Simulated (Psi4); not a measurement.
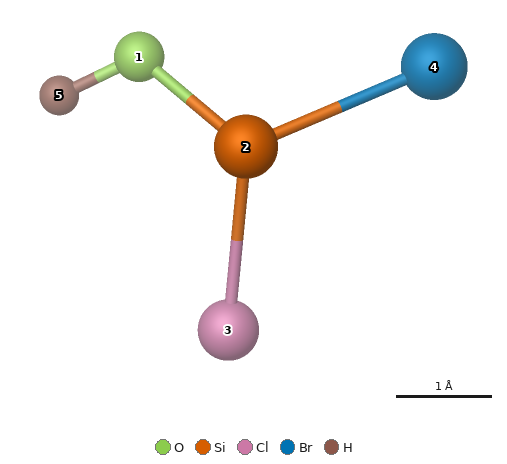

**Figure 1.** The input geometry (ball-and-stick view, seen on its broad side; atoms are numbered from 1 in the order of the input).

## SiHBrClO: single-point calculation

System: SiHBrClO, multiplicity 2, SMILES O[Si](Cl)Br.
Method: wB97X-D/cc-pVTZ, UKS (Psi4 1.11).

The geometry comes from this level: PBE0-D4/def2-TZVP.

The input (brclhosi.in)
```
memory 1.6 GB

molecule system {
  0 2
  O      0.582400     0.855200    -0.667700
  Si    -0.211800     0.137700     0.566000
  Cl    -1.682500    -1.093300    -0.190400
  Br     1.283500    -1.027400     1.711800
  H      0.078300     1.054200    -1.461100
  symmetry c1
}

set basis cc-pVTZ
set reference uks
set scf_type df
set soscf true

e = energy("wb97x-d")
```

Hardware: 1 thread of Intel Xeon (Sapphire Rapids), 16 GiB of memory available, shared host.

Run as:
```bash
psi4 -n 1 brclhosi.in brclhosi.out
```

Output
```
Psi4 1.11 release

   => Loading Basis Set <=

    Name: CC-PVTZ
    Role: ORBITAL
    Keyword: BASIS

   => WB97X-D: Empirical Dispersion <=

    Chai and Head-Gordon Dispersion Correction

        s6 =       1.000000

         ---------------------------------------------------------
                                   SCF
                              UKS Reference
                        1 Threads,   1525 MiB Core
         ---------------------------------------------------------

  ==> Geometry <==

    Molecular point group: c1
    Full point group: C1

    Geometry (in Angstrom), charge = 0, multiplicity = 2:

       Center              X                  Y                   Z               Mass
    ------------   -----------------  -----------------  -----------------  -----------------
         O            0.293318749024     1.489180088805    -1.499320556121    15.994914619570
         SI          -0.500881250976     0.771680088805    -0.265620556121    27.976926534650
         CL          -1.971581250976    -0.459319911195    -1.022020556121    34.968852682000
         BR           0.994418749024    -0.393419911195     0.880179443879    78.918337600000
         H           -0.210781250976     1.688180088805    -2.292720556121     1.007825032230

  Running in c1 symmetry.

  Rotational constants: A =      0.15569  B =      0.04981  C =      0.03929 [cm^-1]
  Rotational constants: A =   4667.49147  B =   1493.14479  C =   1177.89880 [MHz]
  Nuclear repulsion =  390.455039153259690

  Charge       = 0
  Multiplicity = 2
  Electrons    = 75
  Nalpha       = 38
  Nbeta        = 37

  ==> Algorithm <==

  SCF Algorithm Type is DF.
  DIIS enabled.
  MOM disabled.
  Fractional occupation disabled.
  Guess Type is SAD.
  Energy threshold   = 1.00e-06
  Density threshold  = 1.00e-06
  Integral threshold = 1.00e-12

  ==> Primary Basis <==

  Basis Set: CC-PVTZ
    Blend: CC-PVTZ
    Number of shells: 55
    Number of basis functions: 155
    Number of Cartesian functions: 177
    Spherical Harmonics?: true
    Max angular momentum: 3

  ==> DFT Potential <==

   => LibXC <=

    Version 7.1.2

   => Composite Functional: WB97X-D <=

    wB97X-D Hyb-GGA Exchange-Correlation Functional

    Deriv               =              1
    GGA                 =           TRUE
    Meta                =          FALSE

    Exchange Hybrid     =           TRUE
    MP2 Hybrid          =          FALSE

   => Exchange-Correlation Functionals <=

    1.0000   wB97X-D range-separated functional

   => Exact (HF) Exchange <=

    0.7780            HF,LR [omega = 0.2000]
    0.2220               HF

   => LibXC Density Thresholds  <==

    XC_HYB_GGA_XC_WB97X_D:  1.00E-14

   => Molecular Quadrature <=

    Radial Scheme          =       TREUTLER
    Pruning Scheme         =           NONE
    Nuclear Scheme         =       TREUTLER

    Blocking Scheme        =         OCTREE
    BS radius alpha        =              1
    Pruning alpha          =              1
    Radial Points          =             75
    Spherical Points       =            302
    Total Points           =         106638
    Total Blocks           =            865
    Max Points             =            256
    Max Functions          =            155
    Weights Tolerance      =       1.00E-15

   => Loading Basis Set <=

    Name: (CC-PVTZ AUX)
    Role: JKFIT
    Keyword: DF_BASIS_SCF

  ==> Integral Setup <==

  DFHelper Memory: AOs need 0.305 GiB; user supplied 0.730 GiB.
  SCF_SUBTYPE=INCORE selected. In-core MEM_DF algorithm will be used.
  Using in-core AOs.

  ==> MemDFJK: Density-Fitted J/K Matrices <==

    J tasked:                   Yes
    K tasked:                   Yes
    wK tasked:                  Yes
    Omega:                2.000E-01
    Memory [MiB]:               747
    Algorithm:                 Core
    Schwarz Cutoff:           1E-12
    Mask sparsity (%):       0.7242
    Fitting Condition:        1E-10

   => Auxiliary Basis Set <=

  Basis Set: (CC-PVTZ AUX)
    Blend: CC-PVTZ-JKFIT
    Number of shells: 160
    Number of basis functions: 558
    Number of Cartesian functions: 690
    Spherical Harmonics?: true
    Max angular momentum: 4

  Cached 100.0% of DFT collocation blocks in 0.388 [GiB].

  Minimum eigenvalue in the overlap matrix is 1.9783171326E-03.
  Reciprocal condition number of the overlap matrix is 3.8861189378E-04.
    Using symmetric orthogonalization.

  ==> Pre-Iterations <==

  SCF Guess: Superposition of Atomic Densities via on-the-fly atomic UHF (no occupation information).

   -------------------------
    Irrep   Nso     Nmo
   -------------------------
     A        155     155
   -------------------------
    Total     155     155
   -------------------------

  ==> Iterations <==

                           Total Energy        Delta E     RMS |[F,P]|

   @DF-UKS iter SAD: -3398.08412903147246   -3.39808e+03   0.00000e+00
   @DF-UKS iter   1: -3399.54047854704413   -1.45635e+00   8.27270e-03 ADIIS/DIIS
   @DF-UKS iter   2: -3399.57106958768554   -3.05910e-02   7.39924e-03 ADIIS/DIIS
   @DF-UKS iter   3: -3399.89826575096367   -3.27196e-01   1.25895e-03 SOKS, nmicro=5
   @DF-UKS iter   4: -3399.91067980156822   -1.24141e-02   3.27123e-05 SOKS, nmicro=5
   @DF-UKS iter   5: -3399.91070314930312   -2.33477e-05   1.66088e-06 SOKS, nmicro=5
   @DF-UKS iter   6: -3399.91070319372648   -4.44234e-08   1.01433e-07 SOKS, nmicro=conv
  Energy and wave function converged.

  ==> Post-Iterations <==

   Electrons on quadrature grid:
      Nalpha   =   38.0000002728 ; deviation = 2.728e-07
      Nbeta    =   37.0000006521 ; deviation = 6.521e-07
      Ntotal   =   75.0000009249 ; deviation = 9.249e-07

   @Spin Contamination Metric:   2.458710899E-03
   @S^2 Expected:                7.500000000E-01
   @S^2 Observed:                7.524587109E-01
   @S   Expected:                5.000000000E-01
   @S   Observed:                5.000000000E-01

    Orbital Energies [Eh]
    ---------------------

    Alpha Occupied:

       1A   -483.144980     2A   -101.739305     3A    -66.381163
       4A    -62.693462     5A    -56.483879     6A    -56.481561
       7A    -56.481395     8A    -19.291794     9A     -9.600991
      10A     -8.829822    11A     -7.346797    12A     -7.341196
      13A     -7.340819    14A     -6.648140    15A     -6.640752
      16A     -6.640315    17A     -5.482688    18A     -3.828429
      19A     -3.827473    20A     -3.825809    21A     -2.753315
      22A     -2.751222    23A     -2.750906    24A     -2.745097
      25A     -2.745086    26A     -1.147478    27A     -0.944876
      28A     -0.887775    29A     -0.678705    30A     -0.577452
      31A     -0.509589    32A     -0.492694    33A     -0.473972
      34A     -0.441671    35A     -0.428755    36A     -0.400500
      37A     -0.393582    38A     -0.306282

    Alpha Virtual:

      39A      0.071248    40A      0.082530    41A      0.092648
      42A      0.140589    43A      0.207155    44A      0.240782
      45A      0.244639    46A      0.271670    47A      0.283307
      48A      0.292543    49A      0.309918    50A      0.321560
      51A      0.347649    52A      0.365504    53A      0.384871
      54A      0.411078    55A      0.430404    56A      0.441166
      57A      0.461983    58A      0.471258    59A      0.498253
      60A      0.515120    61A      0.540295    62A      0.578535
      63A      0.609688    64A      0.619885    65A      0.658030
      66A      0.669519    67A      0.700883    68A      0.714773
      69A      0.738969    70A      0.768051    71A      0.820347
      72A      0.843177    73A      0.895350    74A      0.962703
      75A      1.003663    76A      1.051412    77A      1.066935
      78A      1.086649    79A      1.112984    80A      1.140848
      81A      1.187705    82A      1.199704    83A      1.225354
      84A      1.256700    85A      1.282933    86A      1.326319
      87A      1.376786    88A      1.404569    89A      1.505450
      90A      1.563446    91A      1.569518    92A      1.620872
      93A      1.657932    94A      1.700505    95A      1.710163
      96A      1.722503    97A      1.821082    98A      1.832738
      99A      1.837927   100A      1.855815   101A      1.903021
     102A      1.916918   103A      1.956689   104A      1.978066
     105A      2.003942   106A      2.012510   107A      2.028997
     108A      2.069513   109A      2.080019   110A      2.112735
     111A      2.128552   112A      2.152137   113A      2.170992
     114A      2.196027   115A      2.234914   116A      2.260420
     117A      2.283932   118A      2.290613   119A      2.321715
     120A      2.341643   121A      2.357999   122A      2.378735
     123A      2.566443   124A      2.597414   125A      2.617281
     126A      2.767846   127A      2.879260   128A      3.129460
     129A      3.304012   130A      3.333884   131A      3.433058
     132A      3.575096   133A      3.784114   134A      3.811109
     135A      3.829086   136A      3.942278   137A      4.157420
     138A      4.211099   139A      4.479734   140A      4.658755
     141A      5.012285   142A      5.060758   143A      5.255641
     144A      5.267561   145A      5.499141   146A      5.532163
     147A      6.484061   148A      6.578245   149A      6.602858
     150A      6.619735   151A      6.708175   152A      6.738475
     153A      7.079186   154A      7.266442   155A     11.149301

    Beta Occupied:

       1A   -483.144542     2A   -101.738423     3A    -66.377918
       4A    -62.693156     5A    -56.483015     6A    -56.481203
       7A    -56.481157     8A    -19.289227     9A     -9.600005
      10A     -8.829222    11A     -7.344552    12A     -7.340206
      13A     -7.339882    14A     -6.646796    15A     -6.640247
      16A     -6.640052    17A     -5.478834    18A     -3.825109
      19A     -3.824044    20A     -3.820379    21A     -2.752483
      22A     -2.750449    23A     -2.750254    24A     -2.744846
      25A     -2.744836    26A     -1.140805    27A     -0.938954
      28A     -0.880953    29A     -0.670255    30A     -0.564760
      31A     -0.500322    32A     -0.476650    33A     -0.462214
      34A     -0.434504    35A     -0.425613    36A     -0.394751
      37A     -0.391220

    Beta Virtual:

      38A     -0.062321    39A      0.083067    40A      0.089026
      41A      0.108248    42A      0.145836    43A      0.208853
      44A      0.241825    45A      0.245076    46A      0.277938
      47A      0.287579    48A      0.296335    49A      0.323824
      50A      0.334177    51A      0.349447    52A      0.368000
      53A      0.387484    54A      0.416113    55A      0.433081
      56A      0.445124    57A      0.466378    58A      0.474299
      59A      0.503437    60A      0.526834    61A      0.543313
      62A      0.584418    63A      0.611751    64A      0.623104
      65A      0.663837    66A      0.672062    67A      0.711533
      68A      0.720504    69A      0.744567    70A      0.772313
      71A      0.828904    72A      0.847513    73A      0.897137
      74A      0.969252    75A      1.004360    76A      1.058193
      77A      1.079074    78A      1.095851    79A      1.118762
      80A      1.151169    81A      1.200183    82A      1.212558
      83A      1.236714    84A      1.267867    85A      1.300101
      86A      1.341009    87A      1.389396    88A      1.410401
      89A      1.511448    90A      1.566280    91A      1.572236
      92A      1.626698    93A      1.667071    94A      1.706497
      95A      1.717213    96A      1.727393    97A      1.823300
      98A      1.835395    99A      1.840662   100A      1.858057
     101A      1.906109   102A      1.919703   103A      1.963687
     104A      1.983297   105A      2.007115   106A      2.017121
     107A      2.034404   108A      2.074014   109A      2.085528
     110A      2.116451   111A      2.132540   112A      2.154362
     113A      2.175479   114A      2.201473   115A      2.239862
     116A      2.271760   117A      2.288094   118A      2.295057
     119A      2.327044   120A      2.346403   121A      2.361955
     122A      2.384674   123A      2.570148   124A      2.601073
     125A      2.625005   126A      2.771069   127A      2.885279
     128A      3.134442   129A      3.304913   130A      3.334982
     131A      3.436508   132A      3.578421   133A      3.787178
     134A      3.813462   135A      3.830795   136A      3.943584
     137A      4.158837   138A      4.213947   139A      4.482724
     140A      4.662782   141A      5.015245   142A      5.063939
     143A      5.261396   144A      5.273094   145A      5.503242
     146A      5.536696   147A      6.490319   148A      6.584770
     149A      6.605908   150A      6.627006   151A      6.712131
     152A      6.742392   153A      7.083426   154A      7.270042
     155A     11.152766

    Final Occupation by Irrep:
              A
    DOCC [    37 ]
    SOCC [     1 ]
    NA   [    38 ]
    NB   [    37 ]

  @DF-UKS Final Energy: -3399.91070319372648

   => Energetics <=

    Nuclear Repulsion Energy =            390.4550391532596905
    One-Electron Energy =               -5502.1474876467709691
    Two-Electron Energy =                1822.4756465862628829
    DFT Exchange-Correlation Energy =    -110.6928064658431339
    Empirical Dispersion Energy =          -0.0010948206343496
    VV10 Nonlocal Energy =                  0.0000000000000000
    Total Energy =                      -3399.9107031937264765

  UHF NO Occupations:
  HONO-2 :   36  A 1.9998061
  HONO-1 :   37  A 1.9991796
  HONO-0 :   38  A 1.0000000
  LUNO+0 :   39  A 0.0008204
  LUNO+1 :   40  A 0.0001939
  LUNO+2 :   41  A 0.0001186
  LUNO+3 :   42  A 0.0000268

Computation Completed

Properties will be evaluated at   0.000000,   0.000000,   0.000000 [a0]

Properties computed using the SCF density matrix

 Multipole Moments:

 ------------------------------------------------------------------------------------
     Multipole            Electronic (a.u.)      Nuclear  (a.u.)        Total (a.u.)
 ------------------------------------------------------------------------------------

 L = 1.  Multiply by 2.5417464519 to convert [e a0] to [Debye]
 Dipole X            :          6.5096906           -6.7818374           -0.2721468
 Dipole Y            :         -4.8839772            5.3422683            0.4582911
 Dipole Z            :          8.1733161           -8.6436861           -0.4703700
 Magnitude           :                                                    0.7108745

 ------------------------------------------------------------------------------------

	total time  =         50 seconds =       0.83 minutes

    Psi4 run time: 0:00:49.76
```

Summary

- outcome: converged
- total energy: −3399.910703 hartree
- dispersion energy: −0.001095 hartree
- basis functions: 155
- ⟨S²⟩: 0.752
- dipole moment: 1.81 D
- wall time: 51 s
- peak memory: 1.3 GiB
